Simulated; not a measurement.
# Na on Pd(111): change of the work function

How does Na on the fcc site change the work function of Pd(111) as the layer fills?

Method: plane-wave DFT, PBE, built-in PAW.

### Step 1. Set-up

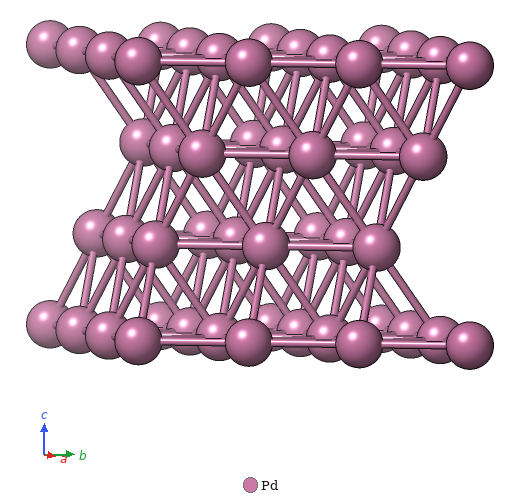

The starting structure, seen from the side, with the c axis up (palladium pink). 3×3×1 cells are drawn. Some periodic images of atoms are drawn too.

The cell holds 4 atoms: 4 Pd. Cell: a = 2.751 Å, b = 2.751 Å, c = 24.738 Å, α = 90.0°, β = 90.0°, γ = 60.0°. Vacuum lies along c.

### Step 2. The clean slab

The bare slab comes first, as the zero from which every change is counted. The two lowest layers are held at bulk places and the upper ones relax. The dipole correction removes the false field that a one-sided slab makes across the periodic vacuum, so each face gets a flat vacuum level of its own.

input.yaml

```yaml
crystal:
  lattice:
    - [2.7506453788, 0.0, 0.0]
    - [1.3753226894, 2.3821287749, 0.0]
    - [0.0, 0.0, 24.7376776414]
  atoms:
    - { symbol: Pd, position: [0.0, 0.0, 0.3638174986] }
    - { symbol: Pd, position: [0.3333333333, 0.3333333333, 0.4546058329] }
    - { symbol: Pd, position: [0.6666666667, 0.6666666667, 0.5453941671] }
    - { symbol: Pd, position: [0.0, 0.0, 0.6361825014] }
kpoints:
  mp_grid: { grid: [12, 12, 1] }
hamiltonian:
  xc: pbe
scf:
  occupations: { method: fermi_dirac, width: 0.1 }
  convergence: { dr2_threshold: 1.0e-08 }
efield:
  axis: 3
  dipole_correction: true
  ramp_position: 0.97
  ramp_width: 0.06
relax:
  f_tol: 0.02
  max_steps: 60
  constraints: [{ sites: [0, 1] }]
output:
  write_potential: true
  write_density: true
  volumetric_format: npy
```

The run is started by

```bash
$ dft run input.yaml --threads 4 --pin off --max-ram 16384MiB --backend cpu --events-out ev --progress --plain --runs-dir out
```

Numbers of over 12 decimals in the logs are rounded to 6 here.

The program printed:

```text
Engine: dft, x86_64-unknown-linux-gnu
Pseudopotentials: kind: paw
Pseudopotential: Pd, paw, valence charge 18, recommended cutoff 420 eV (normal), Pd.paw
Functional definition: PBE
  parameter kappa = 0.804
  parameter beta = 0.066725
  exchange = pbe_x(kappa = kappa, mu = beta*pi^2/3)
  correlation = pbe_c(beta = beta)
Crystal: 4 atoms, lattice volume = 162.091 Å³
Basis set: ecut = 420 eV, 3173 PW (Γ), exchange–correlation on 40×40×360 points (8 copies of the dense FFT grid, shifted against one another)
Bands: 44, of which v1, the nominal top of the filled ones, is band 36 counted from 1 (35 counted from 0)
Symmetry: 6 space group operations
k-points: 19 of 144 (time reversal used)
Non-local potential: Pd, projectors of the file, l = 0: 2, l = 1: 2, l = 2: 2, l = 3: 1
PAW form: soft (Blöchl's): semilocal exchange-correlation on the pseudo side does not see the compensation charge
PAW one-centre angular grid: Pd, 590 points (default); XC on 64 Gauss nodes
Initial density: superposition of atomic densities (neutral atoms: chi_scale 0, normalization atom), corrected by the library's trained network
Initial wavefunctions: pseudopotential atomic-orbital guess
Functional: x = pbe(κ = 0.804, μ = 0.219515), c = pbe(β = 0.066725)
SCF iter   1: F=—  HF=-27890.455168 eV  |F-HF|=—  |Δ(HF+E_count)|=         —  Δρ=1.07e-2  dr2=1.28e0  ethr=1.77e-3  p=0.000 e·Å  D=2.93e-13 V/Å  ΔV_dip=-0.00 eV  dr2_dipole=3.97e-8  V_vac-E_F(+/−)=4.91/4.91 eV  ⟨swp⟩=8.8  Hψ=3801  notcnv=0  defer=5
efield: sawtooth ramp at fractional position 0.9700 (set: `efield.ramp_position`, or a place that a band, a saddle search or an elastic batch's reference lends), width 0.0600; the density the first Hamiltonian is built on has a dipole p = 0.000 e·Å; the dipole correction subtracts the counter field D = 2.93e-13 V/Å, which shifts the + side's vacuum level by -0.00 eV against the − side's; the planar-averaged density in the ramp window peaks in size at 1.0e-5 e/Å³
preconditioner: auto → LDOS  [metal: Δε(μ)=0.013 eV  Ē_g=7.392 eV  σ=0.100 eV  W_gap=0.03  n_scr=18 (ndim 8)  ℏωp=18.4 eV  f_vac=0.591  D(μ)=8.60/eV (n_scr^D=102)  β→1.0]
SCF iter   2: F=—  HF=-27890.433597 eV  |F-HF|=—  |Δ(HF+E_count)|=   2.16e-2  Δρ=7.31e-3  dr2=1.75e-1  ethr=1.77e-3  p=0.000 e·Å  D=1.45e-6 V/Å  ΔV_dip=-0.00 eV  dr2_dipole=8.36e-8  V_vac-E_F(+/−)=5.24/5.24 eV  ⟨swp⟩=2.3  Hψ=1056  notcnv=0  defer=19
SCF iter   3: F=—  HF=-27890.425873 eV  |F-HF|=—  |Δ(HF+E_count)|=   7.72e-3  Δρ=2.98e-3  dr2=1.13e-1  ethr=2.44e-4  p=-0.000 e·Å  D=-3.13e-6 V/Å  ΔV_dip=0.00 eV  dr2_dipole=6.88e-8  V_vac-E_F(+/−)=5.17/5.17 eV  ⟨swp⟩=2.2  Hψ=1106  notcnv=0  defer=23
SCF iter   4: F=—  HF=-27890.422748 eV  |F-HF|=—  |Δ(HF+E_count)|=   3.12e-3  Δρ=6.69e-4  dr2=1.33e-3  ethr=1.57e-4  p=-0.000 e·Å  D=-9.12e-6 V/Å  ΔV_dip=0.00 eV  dr2_dipole=1.17e-8  V_vac-E_F(+/−)=5.25/5.25 eV  ⟨swp⟩=1.6  Hψ=832  notcnv=0  defer=23
SCF iter   5: F=—  HF=-27890.423189 eV  |F-HF|=—  |Δ(HF+E_count)|=   4.41e-4  Δρ=1.74e-4  dr2=5.12e-5  ethr=1.85e-6  p=-0.000 e·Å  D=-1.22e-6 V/Å  ΔV_dip=0.00 eV  dr2_dipole=2.33e-10  V_vac-E_F(+/−)=5.25/5.25 eV  ⟨swp⟩=2.1  Hψ=1258  notcnv=0  defer=23
SCF iter   6: F=—  HF=-27890.423222 eV  |F-HF|=—  |Δ(HF+E_count)|=   3.30e-5  Δρ=4.92e-5  dr2=8.06e-6  ethr=7.11e-8  p=-0.000 e·Å  D=-9.76e-7 V/Å  ΔV_dip=0.00 eV  dr2_dipole=5.24e-11  V_vac-E_F(+/−)=5.24/5.24 eV  ⟨swp⟩=2.5  Hψ=1397  notcnv=0  defer=23
SCF iter   7: F=—  HF=-27890.423234 eV  |F-HF|=—  |Δ(HF+E_count)|=   1.19e-5  Δρ=1.81e-5  dr2=4.03e-7  ethr=1.12e-8  p=-0.000 e·Å  D=-6.46e-7 V/Å  ΔV_dip=0.00 eV  dr2_dipole=8.36e-12  V_vac-E_F(+/−)=5.24/5.24 eV  ⟨swp⟩=3.2  Hψ=1490  notcnv=0  defer=20
SCF iter   8: F=—  HF=-27890.423235 eV  |F-HF|=—  |Δ(HF+E_count)|=   1.67e-6  Δρ=6.07e-6  dr2=5.45e-8  ethr=5.59e-10  p=-0.000 e·Å  D=-2.97e-7 V/Å  ΔV_dip=0.00 eV  dr2_dipole=8.13e-13  V_vac-E_F(+/−)=5.24/5.24 eV  ⟨swp⟩=2.6  Hψ=1481  notcnv=0  defer=20
SCF iter   9: F=-27890.423236 eV  HF=-27890.423236 eV  |F-HF|=1.10e-8  |Δ(HF+E_count)|=   2.61e-7  Δρ=1.39e-6  dr2=5.22e-9  ethr=1.39e-11  p=-0.000 e·Å  D=-1.19e-7 V/Å  ΔV_dip=0.00 eV  dr2_dipole=1.11e-13  V_vac-E_F(+/−)=5.24/5.24 eV  ⟨swp⟩=9.9  Hψ=5843  notcnv=0
SCF 1 converged in 9 iterations: F = -27890.423236 eV  dr2 = 5.22e-9
  greatest PAW one-centre occupation: 0.999 electrons in one spin orbital (limit 2), on the Pd atom at site 3 (counted from 0), in its partial waves of l = 0
relax step   1: F+E_penalty+E_count = -27890.42323570 eV  Δ(F+E_penalty+E_count) = +0.000e0 eV  max|allowed force component| = 3.166e-1 eV/Å  Δτ_max = 0.0000 Å  (9 SCF iters, accepted)
Initial density: handed on by an earlier stage of this run
Initial wavefunctions: those handed on with the density
iter 1 solved again at ethr=2.12e-4 eV; its pass at ethr=3.10e-3 eV (dr2=1.53e-1 eV) is discarded
SCF iter   1: F=—  HF=-27890.473016 eV  |F-HF|=—  |Δ(HF+E_count)|=         —  Δρ=1.03e-2  dr2=1.69e-1  ethr=2.12e-4  p=-0.000 e·Å  D=-1.13e-6 V/Å  ΔV_dip=0.00 eV  dr2_dipole=2.24e-3  V_vac-E_F(+/−)=5.27/5.27 eV  ⟨swp⟩=1.9  Hψ=3276  notcnv=0  defer=23
efield: sawtooth ramp at fractional position 0.9700 (set: `efield.ramp_position`, or a place that a band, a saddle search or an elastic batch's reference lends), width 0.0600; the density the first Hamiltonian is built on has a dipole p = -0.000 e·Å; the dipole correction subtracts the counter field D = -1.13e-6 V/Å, which shifts the + side's vacuum level by +0.00 eV against the − side's; the planar-averaged density in the ramp window peaks in size at 5.9e-6 e/Å³
preconditioner: auto → LDOS  [metal: Δε(μ)=0.027 eV  Ē_g=7.480 eV  σ=0.100 eV  W_gap=0.07  n_scr=18 (ndim 8)  ℏωp=18.4 eV  f_vac=0.586  D(μ)=8.63/eV (n_scr^D=102)  β→1.0]
SCF iter   2: F=—  HF=-27890.485262 eV  |F-HF|=—  |Δ(HF+E_count)|=   1.22e-2  Δρ=8.04e-3  dr2=2.31e-1  ethr=2.12e-4  p=0.009 e·Å  D=1.02e-2 V/Å  ΔV_dip=-0.25 eV  dr2_dipole=2.06e-2  V_vac-E_F(+/−)=5.00/5.25 eV  ⟨swp⟩=3.1  Hψ=1628  notcnv=0  defer=23
SCF iter   3: F=—  HF=-27890.436932 eV  |F-HF|=—  |Δ(HF+E_count)|=   4.83e-2  Δρ=1.43e-3  dr2=7.38e-3  ethr=2.12e-4  p=-0.000 e·Å  D=-2.15e-5 V/Å  ΔV_dip=0.00 eV  dr2_dipole=1.42e-3  V_vac-E_F(+/−)=5.26/5.25 eV  ⟨swp⟩=2.2  Hψ=1432  notcnv=0  defer=23
SCF iter   4: F=—  HF=-27890.436368 eV  |F-HF|=—  |Δ(HF+E_count)|=   5.64e-4  Δρ=7.26e-4  dr2=1.35e-3  ethr=1.03e-5  p=-0.000 e·Å  D=-2.56e-4 V/Å  ΔV_dip=0.01 eV  dr2_dipole=1.69e-4  V_vac-E_F(+/−)=5.26/5.25 eV  ⟨swp⟩=2.6  Hψ=1517  notcnv=0  defer=23
[...]
SCF iter   9: F=—  HF=-27890.436094 eV  |F-HF|=—  |Δ(HF+E_count)|=   6.65e-6  Δρ=6.84e-6  dr2=2.04e-7  ethr=3.69e-9  p=-0.001 e·Å  D=-1.18e-3 V/Å  ΔV_dip=0.03 eV  dr2_dipole=1.72e-9  V_vac-E_F(+/−)=5.28/5.25 eV  ⟨swp⟩=1.6  Hψ=939  notcnv=0  defer=23
SCF iter  10: F=—  HF=-27890.436094 eV  |F-HF|=—  |Δ(HF+E_count)|=   1.41e-7  Δρ=2.35e-6  dr2=2.45e-8  ethr=2.83e-10  p=-0.001 e·Å  D=-1.18e-3 V/Å  ΔV_dip=0.03 eV  dr2_dipole=5.24e-10  V_vac-E_F(+/−)=5.28/5.25 eV  ⟨swp⟩=1.9  Hψ=1010  notcnv=0  defer=23
SCF iter  11: F=-27890.436094 eV  HF=-27890.436094 eV  |F-HF|=3.76e-9  |Δ(HF+E_count)|=   2.10e-8  Δρ=9.16e-7  dr2=4.35e-9  ethr=1.39e-11  p=-0.001 e·Å  D=-1.17e-3 V/Å  ΔV_dip=0.03 eV  dr2_dipole=5.08e-12  V_vac-E_F(+/−)=5.28/5.25 eV  ⟨swp⟩=9.2  Hψ=5439  notcnv=0
SCF 2 converged in 11 iterations: F = -27890.436094 eV  dr2 = 4.35e-9
  greatest PAW one-centre occupation: 0.999 electrons in one spin orbital (limit 2), on the Pd atom at site 0 (counted from 0), in its partial waves of l = 0
relax step   2: F+E_penalty+E_count = -27890.43609399 eV  Δ(F+E_penalty+E_count) = -1.286e-2 eV  max|allowed force component| = 1.195e-1 eV/Å  Δτ_max = 0.1491 Å  (11 SCF iters, accepted)
SCF iter   1: F=—  HF=-27890.441865 eV  |F-HF|=—  |Δ(HF+E_count)|=         —  Δρ=3.46e-3  dr2=5.32e-2  ethr=1.86e-4  p=-0.001 e·Å  D=-1.17e-3 V/Å  ΔV_dip=0.03 eV  dr2_dipole=1.25e-2  V_vac-E_F(+/−)=5.27/5.24 eV  ⟨swp⟩=3.7  Hψ=1882  notcnv=0  defer=23
efield: sawtooth ramp at fractional position 0.9700 (set: `efield.ramp_position`, or a place that a band, a saddle search or an elastic batch's reference lends), width 0.0600; the density the first Hamiltonian is built on has a dipole p = -0.001 e·Å; the dipole correction subtracts the counter field D = -1.17e-3 V/Å, which shifts the + side's vacuum level by +0.03 eV against the − side's; the planar-averaged density in the ramp window peaks in size at 4.1e-6 e/Å³
preconditioner: auto → LDOS  [metal: Δε(μ)=0.005 eV  Ē_g=7.445 eV  σ=0.100 eV  W_gap=0.01  n_scr=18 (ndim 8)  ℏωp=18.4 eV  f_vac=0.586  D(μ)=8.75/eV (n_scr^D=102)  β→1.0]
SCF iter   2: F=—  HF=-27890.442569 eV  |F-HF|=—  |Δ(HF+E_count)|=   7.05e-4  Δρ=2.46e-3  dr2=2.49e-2  ethr=7.39e-5  p=-0.004 e·Å  D=-4.16e-3 V/Å  ΔV_dip=0.10 eV  dr2_dipole=3.71e-3  V_vac-E_F(+/−)=5.35/5.25 eV  ⟨swp⟩=2.0  Hψ=1476  notcnv=0  defer=23
SCF iter   3: F=—  HF=-27890.438244 eV  |F-HF|=—  |Δ(HF+E_count)|=   4.33e-3  Δρ=5.40e-4  dr2=2.62e-3  ethr=3.45e-5  p=-0.001 e·Å  D=-7.90e-4 V/Å  ΔV_dip=0.02 eV  dr2_dipole=6.99e-4  V_vac-E_F(+/−)=5.27/5.25 eV  ⟨swp⟩=2.0  Hψ=1237  notcnv=0  defer=23
SCF iter   4: F=—  HF=-27890.438148 eV  |F-HF|=—  |Δ(HF+E_count)|=   9.57e-5  Δρ=2.67e-4  dr2=2.39e-4  ethr=3.64e-6  p=-0.001 e·Å  D=-8.37e-4 V/Å  ΔV_dip=0.02 eV  dr2_dipole=2.30e-5  V_vac-E_F(+/−)=5.27/5.25 eV  ⟨swp⟩=2.1  Hψ=1201  notcnv=0  defer=23
SCF iter   5: F=—  HF=-27890.438110 eV  |F-HF|=—  |Δ(HF+E_count)|=   3.77e-5  Δρ=6.91e-5  dr2=2.80e-5  ethr=3.32e-7  p=-0.001 e·Å  D=-7.61e-4 V/Å  ΔV_dip=0.02 eV  dr2_dipole=4.25e-6  V_vac-E_F(+/−)=5.27/5.25 eV  ⟨swp⟩=2.0  Hψ=1164  notcnv=0  defer=23
SCF iter   6: F=—  HF=-27890.438105 eV  |F-HF|=—  |Δ(HF+E_count)|=   5.01e-6  Δρ=3.89e-5  dr2=5.54e-6  ethr=3.89e-8  p=-0.001 e·Å  D=-7.43e-4 V/Å  ΔV_dip=0.02 eV  dr2_dipole=8.69e-8  V_vac-E_F(+/−)=5.27/5.25 eV  ⟨swp⟩=2.1  Hψ=1071  notcnv=0  defer=23
SCF iter   7: F=—  HF=-27890.438111 eV  |F-HF|=—  |Δ(HF+E_count)|=   5.24e-6  Δρ=2.04e-5  dr2=2.13e-6  ethr=7.70e-9  p=-0.001 e·Å  D=-7.64e-4 V/Å  ΔV_dip=0.02 eV  dr2_dipole=1.72e-11  V_vac-E_F(+/−)=5.27/5.25 eV  ⟨swp⟩=1.5  Hψ=905  notcnv=0  defer=23
SCF iter   8: F=—  HF=-27890.438111 eV  |F-HF|=—  |Δ(HF+E_count)|=   1.23e-7  Δρ=8.84e-6  dr2=3.85e-7  ethr=2.96e-9  p=-0.001 e·Å  D=-7.82e-4 V/Å  ΔV_dip=0.02 eV  dr2_dipole=1.14e-10  V_vac-E_F(+/−)=5.27/5.25 eV  ⟨swp⟩=1.6  Hψ=876  notcnv=0  defer=23
SCF iter   9: F=—  HF=-27890.438111 eV  |F-HF|=—  |Δ(HF+E_count)|=   1.19e-7  Δρ=2.88e-6  dr2=3.21e-8  ethr=5.35e-10  p=-0.001 e·Å  D=-7.82e-4 V/Å  ΔV_dip=0.02 eV  dr2_dipole=1.05e-10  V_vac-E_F(+/−)=5.27/5.25 eV  ⟨swp⟩=1.4  Hψ=891  notcnv=0  defer=23
SCF iter  10: F=-27890.438111 eV  HF=-27890.438111 eV  |F-HF|=9.17e-9  |Δ(HF+E_count)|=   6.31e-8  Δρ=1.12e-6  dr2=4.83e-9  ethr=1.39e-11  p=-0.001 e·Å  D=-7.77e-4 V/Å  ΔV_dip=0.02 eV  dr2_dipole=2.38e-11  V_vac-E_F(+/−)=5.27/5.25 eV  ⟨swp⟩=9.3  Hψ=5452  notcnv=0
SCF 3 converged in 10 iterations: F = -27890.438111 eV  dr2 = 4.83e-9
relax step   3: F+E_penalty+E_count = -27890.43811104 eV  Δ(F+E_penalty+E_count) = -2.017e-3 eV  max|allowed force component| = 1.002e-2 eV/Å  Δτ_max = 0.0431 Å  (10 SCF iters, accepted)
NSCF: frozen V_eff on 19 k-points
the band table was solved once a step of the walk had ended and its energy, with any forces and stress, was formed, with the checks that follow a solve (4649 applications of the Hamiltonian). They found nothing against the state; the energy, forces and stress were not computed again (output.eigenvalues in the input reference)
WARN: The input density's exchange-correlation potential varies sharply where the density is thin. Do not read a vacuum level from v_tot or v_xc, or from such a field of the output density. On a cell that repeats whose density bears no net charge and no dipole along the vacuum's axis use v_es (v_loc + v_h of the components); under efield.dipole_correction with no amplitude use v_es + v_field, which holds any external [...]
SCF converged after 10 iterations
Free energy (F): -27890.438111 eV
Harris-Foulkes:  -27890.438111 eV  (|F-HF|=9.17e-9)
Internal energy: -27890.160758 eV  (E = F + TS)
E sigma→0 (E₀):  -27890.299434 eV
Entropy (-TS):   -0.277353 eV (-69.338 meV/atom)
Fermi energy:    3.865219 eV
Dipole field:    D = -0.000784 V/Å  (p = -0.000703 e·Å, saw-weighted, corrected)
Work function:   Φ+ = 5.2682 eV   Φ− = 5.2488 eV
Levels:          The Fermi level and band energies are counted from a zero that moves with the ramp; work functions are not
--- Per-component energies (eV) ---
  E_band       = -1676.700701
  E_kinetic    = 2053.458324
  E_local      = -127765.328539  (includes V_loc(G=0)·N_el)
  E_nonlocal   = 869.748792
  E_hartree    = 62664.014720
  E_xc         = -672.789627
  E_vxc        = -843.766960  (∫ρ·V_xc dr)
  E_paw        = -15001.631603  (= ΣΔE_a)
  E_vpaw       = -1318.850886  (= ΣTr[D̂ρ^β])
  E_aug_tail   = 0.000881  (compensation charges beyond the density's cutoff)
  E_efield     = 0.000000  (sawtooth field / dipole correction)
  E_vefield    = 0.002176  (∫n·V_field dr)
  E_ewald      = 49962.366292
  E_smearing   = -0.277353  (= −TS)
  E_closure    = 0.000000  (closes the sum)
  Σ components = -27890.438111   (vs F -27890.438111, Δ=0.00e0)
--- Forces (eV/Å), atoms counted from 1 ---
  atom   1  Pd     0.00000000    -0.00000000    -0.31322262
  atom   2  Pd     0.00000000    -0.00000000     0.30972284
  atom   3  Pd    -0.00000000     0.00000000    -0.00649870
  atom   4  Pd    -0.00000000     0.00000000     0.01001657
  max |Σ_I F_I| component: 1.81e-5 eV/Å
--- Band table (eV; the first three rows and the last of 19) ---
  k-point 0: bands = [... 32 lower, 2.6989, 2.9476, 2.9476, 3.4679, 3.4679, 3.7710, 3.7710, 4.2819, ... 4 higher]
  k-point 1: bands = [... 32 lower, 2.6192, 2.9508, 2.9602, 3.1225, 3.4642, 3.5262, 3.7785, 4.8762, ... 4 higher]
  k-point 2: bands = [... 32 lower, 2.5130, 2.5291, 2.9094, 2.9320, 3.4494, 3.7948, 4.0102, 5.8227, ... 4 higher]
  k-point 18: bands = [... 32 lower, 3.3435, 3.5770, 3.6104, 3.6222, 10.1875, 10.3728, 10.3815, 11.0947, ... 4 higher]
--- Relaxed structure (3 steps of the walk, 3 accepted, 0 SCFs on fresh bases) ---
  F+E_penalty+E_count = -27890.43811104 eV   max|allowed force component| = 1.002e-2 eV/Å
  atoms:
    - { symbol: Pd, position: [0.0, 0.0, 0.3638174986] }
    - { symbol: Pd, position: [0.333333, 0.333333, 0.454606] }
    - { symbol: Pd, position: [0.666667, 0.666667, 0.547339] }
    - { symbol: Pd, position: [0, 0, 0.640465] }
```

It took 11 s on 4 threads of Intel Xeon Platinum 8259CL at 2.50GHz (Skylake/Cascade Lake), shared host; peak memory 0.57 GiB.

The steps of the relaxation:

```csv
step,energy less that of the first step (eV),largest force component (eV/Å)
1,0.0000,0.3166
2,-0.0129,0.1195
3,-0.0149,0.0100
```

Forces are held to the 6 operations that the run works with; a distortion that breaks them can't arise in this run.

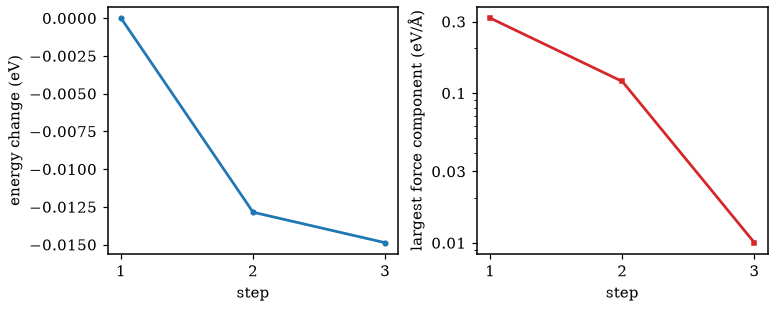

Energy and largest force along the relaxation.

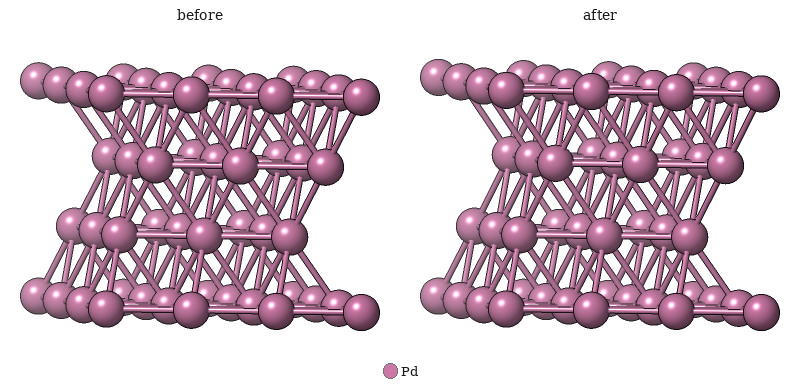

Before and after, at one scale.

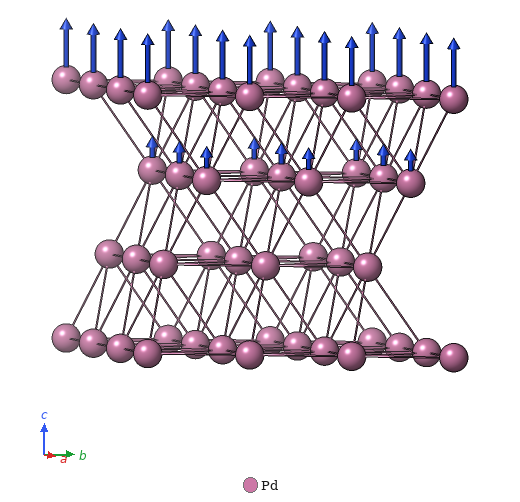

Displacements in the relaxation, exaggerated; the longest in the cell stands for 0.11 Å. 3×3×1 cells are drawn. Some periodic images of atoms are drawn too.

The atoms that moved most (Å):

```csv
atom,dx,dy,dz,length
Pd4,0.000,0.000,0.106,0.106
Pd3,0.000,0.000,0.048,0.048
```

Numbers from this step:

- energy at zero smearing: -27890.2994 eV
- work function, upper face: 5.268 eV
- dipole along the normal: -7.03e-4 e·Å

Running mean over 2.246 Å of the planar mean; the ramp of the sawtooth is left out. Electron's electrostatic potential energy less the Fermi level against z:

```csv
z (Å),electron's electrostatic potential energy less the Fermi level (eV)
4,5.25
5,5.25
6,5.19
7,4.40
8,-3.11
9,-8.25
10,-8.48
11,-8.56
12,-8.24
13,-8.35
14,-8.28
15,-7.94
16,-8.01
17,-1.45
18,4.73
19,5.23
20,5.27
21,5.27
```

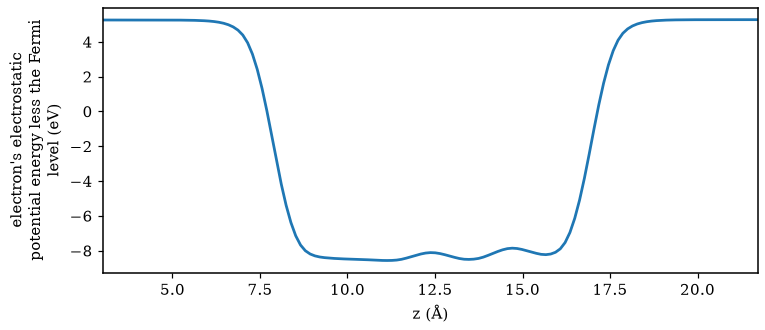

Electron's electrostatic potential energy less the Fermi level, plotted against z.

The relaxation took 3 steps and lowered the energy by 0.015 eV; the largest force on the free atoms ends at 0.010 eV/Å.

The work function of the upper face is 5.27 eV.

[end of part 1 of 3]

[Logs are printed without paths, hosts, clocks, repeated set-up lines and the standing remarks that a program may print on its own settings, such as how far it seeks lower states.]

[Hosts, paths, dates, database ids (printed as entryN), source tags and the programs' standing remarks are cut or masked in the printed files.]

[Maps of the electrostatic potential energy from the program leave out the sawtooth potential of an applied field or a dipole correction, so their vacuum need not be flat; planar profiles and work functions include it.]
